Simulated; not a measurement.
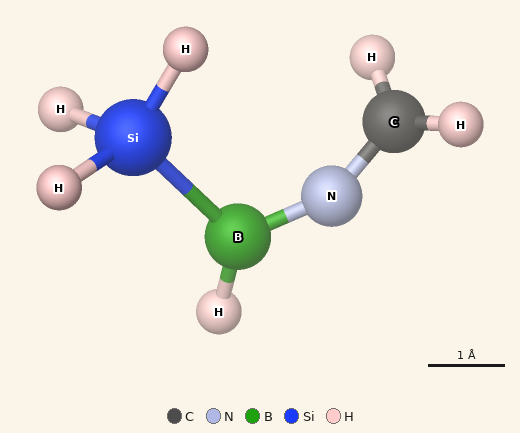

**Figure 1.** The starting structure (ball-and-stick view, seen at a tilt).

**Molecular dynamics, with input and output: CH$_{6}$BNSi (part 1 of 3)**

System: CH$_{6}$BNSi, SMILES C=NB[SiH3].
Method: RHF/def2-SVP.

It belongs to a series of runs on one base structure; here: dynamics from the last frame of an earlier run.

**The input**
```yaml
crystal:
  periodic: [false, false, false]
  atoms:
    - { symbol: C, position_ang: [0.00929, 1.527302, -0.972095] }
    - { symbol: "N", position_ang: [-0.634625, 0.417829, -0.879465] }
    - { symbol: B, position_ang: [-1.028354, -0.690755, -0.222696] }
    - { symbol: Si, position_ang: [0.548659, -1.461766, 0.972002] }
    - { symbol: H, position_ang: [0.431334, 1.761514, -1.939762] }
    - { symbol: H, position_ang: [0.19896, 2.083945, -0.077966] }
    - { symbol: H, position_ang: [-2.242722, -0.976274, -0.165374] }
    - { symbol: H, position_ang: [0.711327, -2.95291, 0.940299] }
    - { symbol: H, position_ang: [0.087887, -1.365098, 2.342787] }
    - { symbol: H, position_ang: [1.711774, -0.651008, 0.796462] }
basis:
  gaussian: { orbitals: def2-SVP }
hamiltonian:
  xc: hf
md:
  timestep: 0.25
  n_steps: 150
  ensemble: nve
  temperature: 1000.0
  initial_velocities: maxwell_boltzmann
  seed: 705878
scf:
  lower_state_search: "off"
```

Run on 1 thread of Arm Neoverse V2, 24 GiB of memory available, shared host.

Run as:
```bash
dft run input.yaml --threads 1 --pin off --max-ram 2048MiB --backend cpu --events-out ev --progress --plain --runs-dir out
```

**Log**
```
Engine: dft, aarch64-unknown-linux-gnu
Functional definition: HF
  exchange = exact_x
  correlation = 0
these checks for a lower state are left out or cut short: stability, starts, cluster_reference, orbital_swaps, neighbouring_geometries, increment
993 factors; integrals over basis functions are off by at most 5.3e-4 eV
mean field evaluation 1: about -11132.5773 eV, gradient 2.7e1 eV
mean field evaluation 2: about -11132.6965 eV, gradient 2.7e1 eV
mean field evaluation 4: about -11135.0056 eV, gradient 4.1e0 eV
mean field evaluation 8: about -11135.0730 eV, gradient 2.5e-1 eV
mean field -11135.07365581 eV, -409.2064092270 hartree, gradient 2.1e-6 eV, S^2 0.000000; 0 other end points of the search recorded, 0 dependent functions left out
the calculation of the forces begins
reference -11135.07365581 eV, -409.2064092270 hartree; 19, 19 occupied and 71, 71 virtual orbitals, 993 factors
md step     0: t =     0.00 fs  T =  1000.0 K  F+E_penalty+E_count = -11135.07365581 eV  E_kin = 1.034080 eV  conserved = -11134.03957582 eV  (28 SCF iters)
these checks for a lower state are left out or cut short: stability, starts, cluster_reference, orbital_swaps, neighbouring_geometries, increment
993 factors; integrals over basis functions are off by at most 5.3e-4 eV
mean field evaluation 16: about -11134.9385 eV, gradient 1.0e0 eV
mean field -11135.07015505 eV, -409.2062805765 hartree, gradient 1.3e-6 eV, S^2 0.000000; 0 other end points of the search recorded, 0 dependent functions left out
the calculation of the forces begins
reference -11135.07015505 eV, -409.2062805765 hartree; 19, 19 occupied and 71, 71 virtual orbitals, 993 factors
md step     1: t =     0.25 fs  T =   996.6 K  F+E_penalty+E_count = -11135.07015505 eV  E_kin = 1.030577 eV  conserved = -11134.03957783 eV  (20 SCF iters)
[... from here on the SCF iterations and repeated set-up lines of each step are left out, up to the last step ...]
md step     2: t =     0.50 fs  T =   991.0 K  F+E_penalty+E_count = -11135.06430422 eV  E_kin = 1.024736 eV  conserved = -11134.03956856 eV  (20 SCF iters)
md step     3: t =     0.75 fs  T =   983.2 K  F+E_penalty+E_count = -11135.05621166 eV  E_kin = 1.016664 eV  conserved = -11134.03954778 eV  (20 SCF iters)
md step     4: t =     1.00 fs  T =   973.5 K  F+E_penalty+E_count = -11135.04616928 eV  E_kin = 1.006653 eV  conserved = -11134.03951668 eV  (20 SCF iters)
md step     5: t =     1.25 fs  T =   962.4 K  F+E_penalty+E_count = -11135.03463555 eV  E_kin = 0.995158 eV  conserved = -11134.03947741 eV  (20 SCF iters)
md step     6: t =     1.50 fs  T =   950.4 K  F+E_penalty+E_count = -11135.02220131 eV  E_kin = 0.982768 eV  conserved = -11134.03943287 eV  (21 SCF iters)
md step     7: t =     1.75 fs  T =   938.2 K  F+E_penalty+E_count = -11135.00954448 eV  E_kin = 0.970158 eV  conserved = -11134.03938649 eV  (21 SCF iters)
md step     8: t =     2.00 fs  T =   926.5 K  F+E_penalty+E_count = -11134.99737885 eV  E_kin = 0.958038 eV  conserved = -11134.03934116 eV  (21 SCF iters)
md step     9: t =     2.25 fs  T =   915.9 K  F+E_penalty+E_count = -11134.98640442 eV  E_kin = 0.947104 eV  conserved = -11134.03930052 eV  (20 SCF iters)
md step    10: t =     2.50 fs  T =   907.1 K  F+E_penalty+E_count = -11134.97725695 eV  E_kin = 0.937990 eV  conserved = -11134.03926645 eV  (20 SCF iters)
md step    11: t =     2.75 fs  T =   900.5 K  F+E_penalty+E_count = -11134.97046719 eV  E_kin = 0.931226 eV  conserved = -11134.03924146 eV  (19 SCF iters)
md step    12: t =     3.00 fs  T =   896.6 K  F+E_penalty+E_count = -11134.96642350 eV  E_kin = 0.927196 eV  conserved = -11134.03922780 eV  (19 SCF iters)
md step    13: t =     3.25 fs  T =   895.6 K  F+E_penalty+E_count = -11134.96534140 eV  E_kin = 0.926115 eV  conserved = -11134.03922594 eV  (19 SCF iters)
md step    14: t =     3.50 fs  T =   897.4 K  F+E_penalty+E_count = -11134.96724579 eV  E_kin = 0.928009 eV  conserved = -11134.03923679 eV  (20 SCF iters)
md step    15: t =     3.75 fs  T =   902.0 K  F+E_penalty+E_count = -11134.97195942 eV  E_kin = 0.932699 eV  conserved = -11134.03926072 eV  (20 SCF iters)
md step    16: t =     4.00 fs  T =   908.8 K  F+E_penalty+E_count = -11134.97910285 eV  E_kin = 0.939806 eV  conserved = -11134.03929696 eV  (20 SCF iters)
md step    17: t =     4.25 fs  T =   917.5 K  F+E_penalty+E_count = -11134.98810705 eV  E_kin = 0.948763 eV  conserved = -11134.03934391 eV  (20 SCF iters)
md step    18: t =     4.50 fs  T =   927.2 K  F+E_penalty+E_count = -11134.99823800 eV  E_kin = 0.958839 eV  conserved = -11134.03939889 eV  (20 SCF iters)
md step    19: t =     4.75 fs  T =   937.2 K  F+E_penalty+E_count = -11135.00863557 eV  E_kin = 0.969176 eV  conserved = -11134.03945957 eV  (20 SCF iters)
md step    20: t =     5.00 fs  T =   946.6 K  F+E_penalty+E_count = -11135.01836049 eV  E_kin = 0.978839 eV  conserved = -11134.03952161 eV  (20 SCF iters)
md step    21: t =     5.25 fs  T =   954.4 K  F+E_penalty+E_count = -11135.02645616 eV  E_kin = 0.986875 eV  conserved = -11134.03958088 eV  (20 SCF iters)
md step    22: t =     5.50 fs  T =   959.7 K  F+E_penalty+E_count = -11135.03201463 eV  E_kin = 0.992382 eV  conserved = -11134.03963299 eV  (20 SCF iters)
md step    23: t =     5.75 fs  T =   961.8 K  F+E_penalty+E_count = -11135.03424614 eV  E_kin = 0.994573 eV  conserved = -11134.03967360 eV  (20 SCF iters)
md step    24: t =     6.00 fs  T =   960.1 K  F+E_penalty+E_count = -11135.03254557 eV  E_kin = 0.992846 eV  conserved = -11134.03969909 eV  (20 SCF iters)
md step    25: t =     6.25 fs  T =   954.3 K  F+E_penalty+E_count = -11135.02654877 eV  E_kin = 0.986842 eV  conserved = -11134.03970680 eV  (20 SCF iters)
md step    26: t =     6.50 fs  T =   944.3 K  F+E_penalty+E_count = -11135.01617196 eV  E_kin = 0.976476 eV  conserved = -11134.03969573 eV  (20 SCF iters)
md step    27: t =     6.75 fs  T =   930.3 K  F+E_penalty+E_count = -11135.00162679 eV  E_kin = 0.961960 eV  conserved = -11134.03966651 eV  (20 SCF iters)
md step    28: t =     7.00 fs  T =   912.7 K  F+E_penalty+E_count = -11134.98340732 eV  E_kin = 0.943785 eV  conserved = -11134.03962198 eV  (20 SCF iters)
md step    29: t =     7.25 fs  T =   892.3 K  F+E_penalty+E_count = -11134.96224559 eV  E_kin = 0.922679 eV  conserved = -11134.03956683 eV  (20 SCF iters)
md step    30: t =     7.50 fs  T =   869.9 K  F+E_penalty+E_count = -11134.93903875 eV  E_kin = 0.899532 eV  conserved = -11134.03950661 eV  (20 SCF iters)
md step    31: t =     7.75 fs  T =   846.5 K  F+E_penalty+E_count = -11134.91475689 eV  E_kin = 0.875308 eV  conserved = -11134.03944852 eV  (20 SCF iters)
md step    32: t =     8.00 fs  T =   822.9 K  F+E_penalty+E_count = -11134.89033892 eV  E_kin = 0.850940 eV  conserved = -11134.03939933 eV  (20 SCF iters)
md step    33: t =     8.25 fs  T =   800.0 K  F+E_penalty+E_count = -11134.86659321 eV  E_kin = 0.827230 eV  conserved = -11134.03936304 eV  (20 SCF iters)
md step    34: t =     8.50 fs  T =   778.3 K  F+E_penalty+E_count = -11134.84412234 eV  E_kin = 0.804780 eV  conserved = -11134.03934277 eV  (20 SCF iters)
md step    35: t =     8.75 fs  T =   758.1 K  F+E_penalty+E_count = -11134.82327660 eV  E_kin = 0.783937 eV  conserved = -11134.03933914 eV  (20 SCF iters)
md step    36: t =     9.00 fs  T =   739.6 K  F+E_penalty+E_count = -11134.80414781 eV  E_kin = 0.764798 eV  conserved = -11134.03934989 eV  (20 SCF iters)
md step    37: t =     9.25 fs  T =   722.6 K  F+E_penalty+E_count = -11134.78660289 eV  E_kin = 0.747233 eV  conserved = -11134.03937023 eV  (20 SCF iters)
md step    38: t =     9.50 fs  T =   706.9 K  F+E_penalty+E_count = -11134.77035122 eV  E_kin = 0.730956 eV  conserved = -11134.03939507 eV  (20 SCF iters)
md step    39: t =     9.75 fs  T =   692.0 K  F+E_penalty+E_count = -11134.75502875 eV  E_kin = 0.715610 eV  conserved = -11134.03941880 eV  (20 SCF iters)
md step    40: t =    10.00 fs  T =   677.8 K  F+E_penalty+E_count = -11134.74028723 eV  E_kin = 0.700851 eV  conserved = -11134.03943632 eV  (20 SCF iters)
md step    41: t =    10.25 fs  T =   663.8 K  F+E_penalty+E_count = -11134.72587247 eV  E_kin = 0.686429 eV  conserved = -11134.03944393 eV  (20 SCF iters)
md step    42: t =    10.50 fs  T =   650.1 K  F+E_penalty+E_count = -11134.71168017 eV  E_kin = 0.672240 eV  conserved = -11134.03943975 eV  (17 SCF iters)
md step    43: t =    10.75 fs  T =   636.7 K  F+E_penalty+E_count = -11134.69778345 eV  E_kin = 0.658359 eV  conserved = -11134.03942410 eV  (17 SCF iters)
md step    44: t =    11.00 fs  T =   623.8 K  F+E_penalty+E_count = -11134.68443028 eV  E_kin = 0.645031 eV  conserved = -11134.03939889 eV  (17 SCF iters)
md step    45: t =    11.25 fs  T =   611.8 K  F+E_penalty+E_count = -11134.67201571 eV  E_kin = 0.632649 eV  conserved = -11134.03936713 eV  (17 SCF iters)
md step    46: t =    11.50 fs  T =   601.2 K  F+E_penalty+E_count = -11134.66103562 eV  E_kin = 0.621703 eV  conserved = -11134.03933251 eV  (17 SCF iters)
md step    47: t =    11.75 fs  T =   592.5 K  F+E_penalty+E_count = -11134.65202981 eV  E_kin = 0.612731 eV  conserved = -11134.03929881 eV  (17 SCF iters)
md step    48: t =    12.00 fs  T =   586.3 K  F+E_penalty+E_count = -11134.64552258 eV  E_kin = 0.606253 eV  conserved = -11134.03926957 eV  (19 SCF iters)
md step    49: t =    12.25 fs  T =   582.9 K  F+E_penalty+E_count = -11134.64196711 eV  E_kin = 0.602719 eV  conserved = -11134.03924777 eV  (20 SCF iters)
md step    50: t =    12.50 fs  T =   582.6 K  F+E_penalty+E_count = -11134.64169873 eV  E_kin = 0.602463 eV  conserved = -11134.03923576 eV  (20 SCF iters)
md step    51: t =    12.75 fs  T =   585.7 K  F+E_penalty+E_count = -11134.64489938 eV  E_kin = 0.605664 eV  conserved = -11134.03923504 eV  (20 SCF iters)
md step    52: t =    13.00 fs  T =   592.1 K  F+E_penalty+E_count = -11134.65157460 eV  E_kin = 0.612329 eV  conserved = -11134.03924571 eV  (20 SCF iters)
md step    53: t =    13.25 fs  T =   601.8 K  F+E_penalty+E_count = -11134.66154544 eV  E_kin = 0.622278 eV  conserved = -11134.03926788 eV  (20 SCF iters)
md step    54: t =    13.50 fs  T =   614.2 K  F+E_penalty+E_count = -11134.67445007 eV  E_kin = 0.635149 eV  conserved = -11134.03930059 eV  (20 SCF iters)
md step    55: t =    13.75 fs  T =   629.0 K  F+E_penalty+E_count = -11134.68975803 eV  E_kin = 0.650416 eV  conserved = -11134.03934234 eV  (20 SCF iters)
md step    56: t =    14.00 fs  T =   645.4 K  F+E_penalty+E_count = -11134.70679344 eV  E_kin = 0.667402 eV  conserved = -11134.03939128 eV  (20 SCF iters)
md step    57: t =    14.25 fs  T =   662.7 K  F+E_penalty+E_count = -11134.72476493 eV  E_kin = 0.685320 eV  conserved = -11134.03944465 eV  (19 SCF iters)
md step    58: t =    14.50 fs  T =   680.1 K  F+E_penalty+E_count = -11134.74280350 eV  E_kin = 0.703303 eV  conserved = -11134.03950074 eV  (20 SCF iters)
md step    59: t =    14.75 fs  T =   696.7 K  F+E_penalty+E_count = -11134.75999940 eV  E_kin = 0.720443 eV  conserved = -11134.03955662 eV  (20 SCF iters)
md step    60: t =    15.00 fs  T =   711.6 K  F+E_penalty+E_count = -11134.77544467 eV  E_kin = 0.735834 eV  conserved = -11134.03961021 eV  (20 SCF iters)
md step    61: t =    15.25 fs  T =   723.9 K  F+E_penalty+E_count = -11134.78827168 eV  E_kin = 0.748613 eV  conserved = -11134.03965871 eV  (21 SCF iters)
md step    62: t =    15.50 fs  T =   733.0 K  F+E_penalty+E_count = -11134.79769325 eV  E_kin = 0.757993 eV  conserved = -11134.03970012 eV  (21 SCF iters)
md step    63: t =    15.75 fs  T =   738.1 K  F+E_penalty+E_count = -11134.80303785 eV  E_kin = 0.763306 eV  conserved = -11134.03973219 eV  (21 SCF iters)
md step    64: t =    16.00 fs  T =   738.9 K  F+E_penalty+E_count = -11134.80378408 eV  E_kin = 0.764031 eV  conserved = -11134.03975344 eV  (21 SCF iters)
md step    65: t =    16.25 fs  T =   734.8 K  F+E_penalty+E_count = -11134.79959002 eV  E_kin = 0.759828 eV  conserved = -11134.03976213 eV  (21 SCF iters)
md step    66: t =    16.50 fs  T =   725.8 K  F+E_penalty+E_count = -11134.79032087 eV  E_kin = 0.750564 eV  conserved = -11134.03975680 eV  (21 SCF iters)
md step    67: t =    16.75 fs  T =   712.1 K  F+E_penalty+E_count = -11134.77607194 eV  E_kin = 0.736335 eV  conserved = -11134.03973675 eV  (21 SCF iters)
md step    68: t =    17.00 fs  T =   693.8 K  F+E_penalty+E_count = -11134.75718382 eV  E_kin = 0.717483 eV  conserved = -11134.03970071 eV  (21 SCF iters)
md step    69: t =    17.25 fs  T =   671.7 K  F+E_penalty+E_count = -11134.73425242 eV  E_kin = 0.694603 eV  conserved = -11134.03964937 eV  (21 SCF iters)
md step    70: t =    17.50 fs  T =   646.5 K  F+E_penalty+E_count = -11134.70812283 eV  E_kin = 0.668539 eV  conserved = -11134.03958402 eV  (21 SCF iters)
md step    71: t =    17.75 fs  T =   619.3 K  F+E_penalty+E_count = -11134.67986889 eV  E_kin = 0.640363 eV  conserved = -11134.03950635 eV  (21 SCF iters)
md step    72: t =    18.00 fs  T =   591.2 K  F+E_penalty+E_count = -11134.65075653 eV  E_kin = 0.611337 eV  conserved = -11134.03941998 eV  (21 SCF iters)
md step    73: t =    18.25 fs  T =   563.6 K  F+E_penalty+E_count = -11134.62218618 eV  E_kin = 0.582856 eV  conserved = -11134.03932982 eV  (20 SCF iters)
md step    74: t =    18.50 fs  T =   538.0 K  F+E_penalty+E_count = -11134.59561870 eV  E_kin = 0.556378 eV  conserved = -11134.03924068 eV  (20 SCF iters)
md step    75: t =    18.75 fs  T =   515.8 K  F+E_penalty+E_count = -11134.57249322 eV  E_kin = 0.533335 eV  conserved = -11134.03915843 eV  (20 SCF iters)
md step    76: t =    19.00 fs  T =   498.1 K  F+E_penalty+E_count = -11134.55413919 eV  E_kin = 0.515051 eV  conserved = -11134.03908778 eV  (20 SCF iters)
md step    77: t =    19.25 fs  T =   486.1 K  F+E_penalty+E_count = -11134.54169764 eV  E_kin = 0.502665 eV  conserved = -11134.03903285 eV  (20 SCF iters)
md step    78: t =    19.50 fs  T =   480.7 K  F+E_penalty+E_count = -11134.53605579 eV  E_kin = 0.497059 eV  conserved = -11134.03899651 eV  (20 SCF iters)
md step    79: t =    19.75 fs  T =   482.4 K  F+E_penalty+E_count = -11134.53780169 eV  E_kin = 0.498821 eV  conserved = -11134.03898020 eV  (20 SCF iters)
md step    80: t =    20.00 fs  T =   491.5 K  F+E_penalty+E_count = -11134.54720051 eV  E_kin = 0.508216 eV  conserved = -11134.03898410 eV  (21 SCF iters)
md step    81: t =    20.25 fs  T =   507.9 K  F+E_penalty+E_count = -11134.56418986 eV  E_kin = 0.525182 eV  conserved = -11134.03900768 eV  (21 SCF iters)
md step    82: t =    20.50 fs  T =   531.2 K  F+E_penalty+E_count = -11134.58838931 eV  E_kin = 0.549340 eV  conserved = -11134.03904977 eV  (20 SCF iters)
md step    83: t =    20.75 fs  T =   560.9 K  F+E_penalty+E_count = -11134.61911967 eV  E_kin = 0.580011 eV  conserved = -11134.03910886 eV  (20 SCF iters)
md step    84: t =    21.00 fs  T =   595.9 K  F+E_penalty+E_count = -11134.65542829 eV  E_kin = 0.616245 eV  conserved = -11134.03918317 eV  (20 SCF iters)
md step    85: t =    21.25 fs  T =   635.2 K  F+E_penalty+E_count = -11134.69611927 eV  E_kin = 0.656849 eV  conserved = -11134.03927067 eV  (20 SCF iters)
md step    86: t =    21.50 fs  T =   677.3 K  F+E_penalty+E_count = -11134.73978922 eV  E_kin = 0.700421 eV  conserved = -11134.03936851 eV  (20 SCF iters)
md step    87: t =    21.75 fs  T =   720.8 K  F+E_penalty+E_count = -11134.78487250 eV  E_kin = 0.745399 eV  conserved = -11134.03947340 eV  (20 SCF iters)
md step    88: t =    22.00 fs  T =   764.1 K  F+E_penalty+E_count = -11134.82969625 eV  E_kin = 0.790115 eV  conserved = -11134.03958116 eV  (20 SCF iters)
md step    89: t =    22.25 fs  T =   805.4 K  F+E_penalty+E_count = -11134.87254772 eV  E_kin = 0.832861 eV  conserved = -11134.03968717 eV  (20 SCF iters)
md step    90: t =    22.50 fs  T =   843.2 K  F+E_penalty+E_count = -11134.91175042 eV  E_kin = 0.871964 eV  conserved = -11134.03978623 eV  (20 SCF iters)
```

Cost: the run behind this (10 atoms in its input) took 2.5 min (wall time) on one thread of Arm Neoverse V2. The machine was shared, so the time is rough. The program was a development build.
